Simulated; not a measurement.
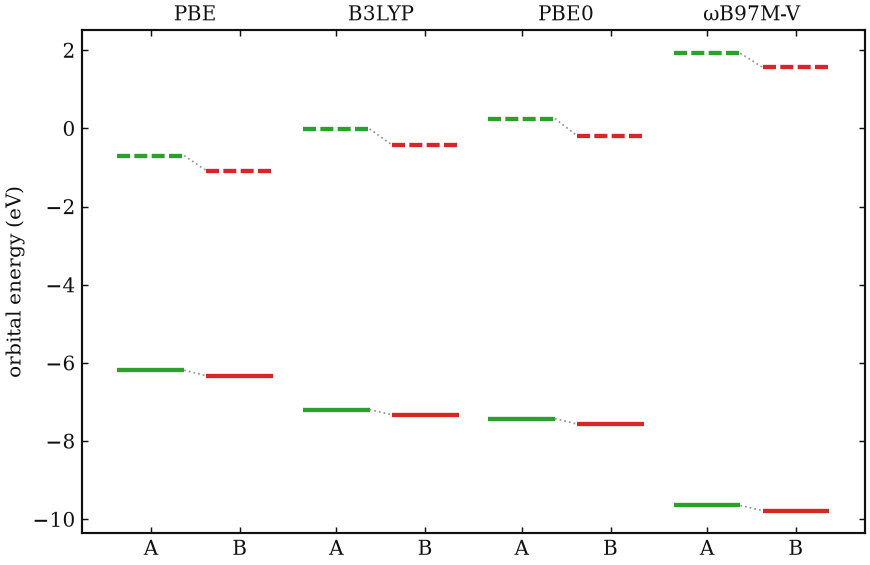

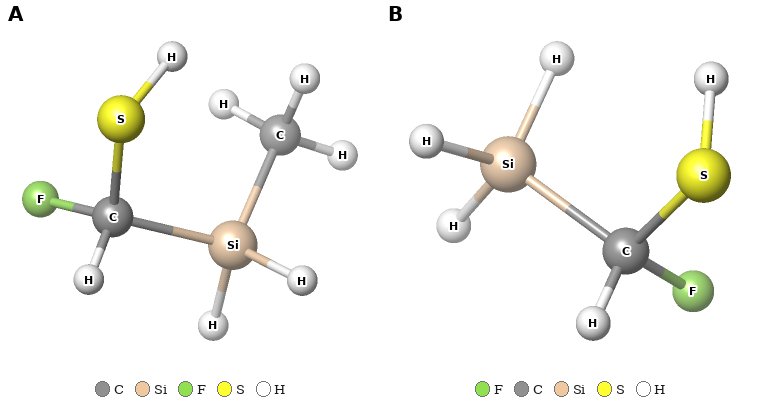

One change: A, C₂H₇FSSi (SMILES C[SiH2][C@H](F)S), becomes B, CH₅FSSi (SMILES F[C@H]([SiH3])S). CH₃ on Si is replaced by H. HOMO (solid) and LUMO (dashed) computed in def2-TZVPP at PBE0-D4/def2-TZVP geometries, both minima by their frequencies, gas phase. Empty levels above zero depend strongly on the basis.

> What does the change do to HOMO and LUMO?

PBE: the HOMO falls by 0.14 eV, the LUMO falls by 0.39 eV, and the separation goes from 5.49 to 5.25 eV. B3LYP: the HOMO falls by 0.13 eV, the LUMO falls by 0.40 eV, and the separation goes from 7.18 to 6.91 eV. PBE0: the HOMO falls by 0.14 eV, the LUMO falls by 0.44 eV, and the separation goes from 7.68 to 7.38 eV. ωB97M-V: the HOMO falls by 0.13 eV, the LUMO falls by 0.36 eV, and the separation goes from 11.57 to 11.34 eV.

> Do the functionals agree on the effect?

They agree on the direction for both levels; the HOMO shift lies between −0.14 and −0.13 eV and the LUMO shift between −0.44 and −0.36 eV, while the separations themselves differ by up to 6.1 eV between functionals.

Caveats: one conformer of each flexible molecule.
